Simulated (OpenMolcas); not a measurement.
# SiF2 (SMILES F[Si]F), step by step

We compute the energy (HF/ANO-XS-MB), then the excited states (CASSCF(18,12)/ANO-XS-VDZP), then the vertical excitations (CASPT2(18,12)/ANO-XS-VDZP) of SiF2. 

Program for the calculation: OpenMolcas 26.06.

## 1. The system as given

SiF2 has 3 atoms, charge 0, and is taken as a singlet. SMILES: `F[Si]F`. The shape is that of a PBE0-D4/def2-TZVP optimisation.

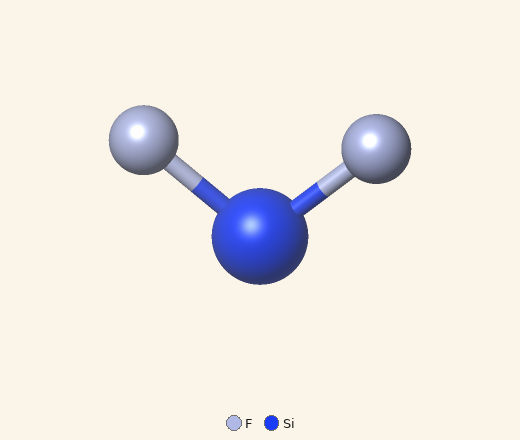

The structure, seen from a chosen angle (fluorine light blue, silicon blue).

## 2. A single-point energy at HF/ANO-XS-MB (DKH2) (run 1)

Input file step1.inp:

```
&GATEWAY
Coord
3
angstrom
F        0.166300       1.246800       0.229400
Si      -0.594900      -0.046400      -0.330100
F        0.428600      -1.200400       0.100700
Basis = ANO-XS-MB
Group = NoSym
&SEWARD
Relativistic = R02E00
&SCF
PrOrbitals = 1 1
```

The run is started by

```sh
$ export MOLCAS_MEM=1860
$ pymolcas step1.inp > step1.log
```

Log:

```text
--- Start Module: gateway ---
[...]
--- Stop Module: gateway /rc=_RC_ALL_IS_WELL_ ---
--- Start Module: seward ---
[...]
      Basis functions           19
--- Stop Module: seward /rc=_RC_ALL_IS_WELL_ ---
--- Start Module: scf ---
[...]
       Convergence after   8 Iterations
[...]
::    Total SCF energy                               -488.5217893666
[...]
      Total spin, S                                     0.0000000000
[...]
      Total electronic charge=   32.000000
      Total            charge=   -0.000000
[...]
      Dipole Moment (debye):
      Origin of the operator (angstrom)=   -0.0810   -0.0063   -0.0449
                   X= -2.0513E+00               Y= -1.5997E-01               Z= -1.1382E+00           Total=  2.3514E+00
      Quadrupole Moment (debye*angstrom):
[...]
--- Stop Module: scf /rc=_RC_ALL_IS_WELL_ ---
[...]
```

Run time: 1.9 s. Hardware: 1 thread of Arm Neoverse V1, shared host; peak memory 0.37 GiB.

## 3. The excited states at CASSCF(18,12)/ANO-XS-VDZP (DKH2, RICD fitting, 3 states averaged) (run 2)

Input file step2.inp:

```
* F2Si CASSCF
>>> EXPORT MOLCAS_PRINT=2

&GATEWAY
 Coord
 3
 angstrom
 F        0.166300       1.246800       0.229400
 Si      -0.594900      -0.046400      -0.330100
 F        0.428600      -1.200400       0.100700
 Basis
 ANO-XS-MB
 Group
 NoSym

&SEWARD
 Relativistic
 R02E00

&RASSCF
 FileOrb
 $CurrDir/step1.ScfOrb
 Spin
 1
 Nactel
 18 0 0
 Inactive
 7
 Ras2
 12
 CIRoot
 3 3 1
 OrbListing
 Nothing
>>> COPY $Project.RunFile RUNFIL1
>>> COPY $Project.RasOrb INPORB

&GATEWAY
 Coord
 3
 angstrom
 F        0.166300       1.246800       0.229400
 Si      -0.594900      -0.046400      -0.330100
 F        0.428600      -1.200400       0.100700
 Basis
 ANO-XS-VDZP
 Group
 NoSym
 RICD

&SEWARD
 Relativistic
 R02E00
>>> COPY $Project.RunFile RUNFIL2

&EXPBAS

&RASSCF
 FileOrb
 $Project.ExpOrb
 Spin
 1
 Nactel
 18 0 0
 Inactive
 7
 Ras2
 12
 CIRoot
 3 3 1
 OrbListing
 Nothing
 OrbAppear
 Compact
```

The run is started by

```sh
$ export MOLCAS_MEM=1860
$ pymolcas step2.inp > step2.log
```

Log:

```text
--- Start Module: gateway ---
[...]
      Basis functions           19
[...]
      Number of active orbitals                 12
[...]
      Spin quantum number                      0.0
[...]
      Active orbitals                           12
[...]
      Number of CSFs                         15730
[...]
      Number of root(s) required                 3
[...]
      Convergence after  5 iterations
[...]
      printout of CI-coefficients larger than  0.05 for root  1
      energy=    -488.572654
      conf/sym  111111111111     Coeff  Weight
             1  222222222000  -0.97270 0.94614
             5  222222220200   0.09221 0.00850
            21  222222u2udd0  -0.05264 0.00277
            31  222222220020   0.07063 0.00499
           176  22222u222d00   0.06240 0.00389
           807  22u22222d200  -0.06345 0.00403
[...]
      Natural orbitals and occupation numbers for root  1
      sym 1:   1.999892   1.999889   1.992660   1.986717   1.997032   1.991152   1.988470   1.995575   1.951807   0.047613
               0.027209   0.021984
      Natural orbitals and occupation numbers for root  2
      sym 1:   1.998846   1.999489   1.976675   1.969716   1.996053   1.991173   1.991757   1.991275   1.015550   1.012868
               0.022864   0.033734
      Natural orbitals and occupation numbers for root  3
      sym 1:   1.999671   1.999741   1.993992   1.988869   1.929156   1.997768   1.990047   1.051492   1.951145   1.011576
               0.051090   0.035452
[...]
::    RASSCF root number  1 Total energy:   -488.57265390
::    RASSCF root number  2 Total energy:   -488.37311947
::    RASSCF root number  3 Total energy:   -488.26900936
[...]
      Basis functions           46
[...]
      Convergence after 14 iterations
[...]
      Natural orbitals and occupation numbers for root  1
      sym 1:   1.999838   1.999831   1.987356   1.981989   1.996984   1.992309   1.990596   1.996056   1.964464   0.045511
               0.020144   0.024923
      Natural orbitals and occupation numbers for root  2
      sym 1:   1.999351   1.999574   1.979471   1.969380   1.995130   1.992808   1.993120   1.992468   1.013005   1.012161
               0.022091   0.031441
      Natural orbitals and occupation numbers for root  3
      sym 1:   1.999686   1.999695   1.995598   1.983970   1.947447   1.997983   1.991763   1.035038   1.974689   1.009868
               0.029364   0.034900
[...]
::    RASSCF root number  1 Total energy:   -488.69916913
::    RASSCF root number  2 Total energy:   -488.48022331
::    RASSCF root number  3 Total energy:   -488.37307336
[...]
      Total electronic charge=   32.000000
      Total            charge=   -0.000000
[...]
```

Wall time 64 s (1 thread of Arm Neoverse V1, shared host); peak memory 0.37 GiB.

The roots found:

```
excited state  energy (eV)
            1        5.958
            2        8.874
```

## 4. The excited states at CASPT2(18,12)/ANO-XS-VDZP (DKH2, RICD fitting, ipea shift 0.25 Eh, pt2 variant MS, 3 states averaged) (run 3)

Input file step3.input:

```
&GATEWAY
 Coord
 3
 angstrom
 F        0.166300       1.246800       0.229400
 Si      -0.594900      -0.046400      -0.330100
 F        0.428600      -1.200400       0.100700
 Basis=ANO-XS-VDZP
 Group=NoSym
 RICD

&SEWARD
 Relativistic=R02E00

&RASSCF
 FileOrb=$CurrDir/step2.RasOrb
 Spin=1
 Nactel=18 0 0
 Inactive=7
 Ras2=12
 CIRoot=3 3 1
 OrbListing=Nothing
 OrbAppear=Compact

&CASPT2
 Multistate=all
 Imaginary=0.2

&RASSI
 NrOfJobIphs=1 all
 IphNames
 JOBMIX
 EJob
```

The run is started by

```sh
$ export MOLCAS_MEM=1860
$ pymolcas step3.input > step3.log
```

Log:

```text
--- Start Module: gateway ---

                                              &GATEWAY

                       available to each process: 1.9 GB of memory, 1 thread

++    Symmetry information:
      ---------------------

                    Character Table for C1

                             E
                    a        1  x, y, xy, Rz, z, xz, Ry, yz, Rx, I
--

++    Basis set information:
      ----------------------

      Basis set label: F.ANO-XS...3S2P1D.

      Electronic valence basis set:
      ------------------
      Associated Effective Charge   9.000000 au
      Associated Actual Charge      9.000000 au
      Nuclear Model: Finite nucleus - Gaussian distribution
        Gaussian exponent, Xi/bohr**(-2):  5.35469E+08

[... 212 lines left out ...]
      Note: transformation to natural orbitals
[... 20 lines left out ...]
      printout of CI-coefficients larger than  0.05 for root  3
[... 24 lines left out ...]
++    Final optimization conditions:
[... 48 lines left out ...]
      Dipole Moment (debye):
[... 215 lines left out ...]
      Natural orbitals for root   3 are written to the RASORB.3 file
[... 103 lines left out ...]
      Reference energy:        -488.6991695839
[... 70 lines left out ...]
      Reference weight:           0.90280
[... 19 lines left out ...]
   (Skipping property calculation,
    use PROP keyword to activate)
--

++ CASPT2 computation for group   3

********************************************************************************
 Multi-State initialization phase begins for group   3
--------------------------------------------------------------------------------
********************************************************************************
 Compute H0 matrices for state    3
--------------------------------------------------------------------------------
--------------------------------------------------------------------------------
 H0 matrices have been computed.

********************************************************************************
  CASPT2 EQUATION SOLUTION
--------------------------------------------------------------------------------
```

Wall time 2.4 min (1 thread of Arm Neoverse V1, shared host).

The run was cut off at its time limit.

## 5. What came out

```
                                                                           quantity                value
                                                  run 1, HF/ANO-XS-MB: total energy        -488.52179 Eh
                                                 run 1, HF/ANO-XS-MB: dipole moment               2.35 D
                                                   run 1, HF/ANO-XS-MB: HOMO energy            -11.68 eV
                                                   run 1, HF/ANO-XS-MB: LUMO energy              0.69 eV
                                                 run 1, HF/ANO-XS-MB: HOMO–LUMO gap             12.37 eV
                  run 2, CASSCF(18,12)/ANO-XS-VDZP: energy of the lowest of 3 roots        -488.69917 Eh
                   run 2, CASSCF(18,12)/ANO-XS-VDZP: dipole moment (CASSCF density)               1.01 D
run 2, CASSCF(18,12)/ANO-XS-VDZP: lowest excitation energy within this active space              5.96 eV
                                                   run 3, CASPT2(18,12)/ANO-XS-VDZP  no result (timeout)
```

**Reading.** Mulliken charges (run 1, HF/ANO-XS-MB) run from -0.68 on F1 to +1.37 on Si2; they depend strongly on the basis. The orbitals (run 2, CASSCF(18,12)/ANO-XS-VDZP) are averaged over several states, so each root lies above its own optimum (it can stand above Hartree-Fock), and forces and dipoles share that bias. 1 of the 3 runs did not end normally.
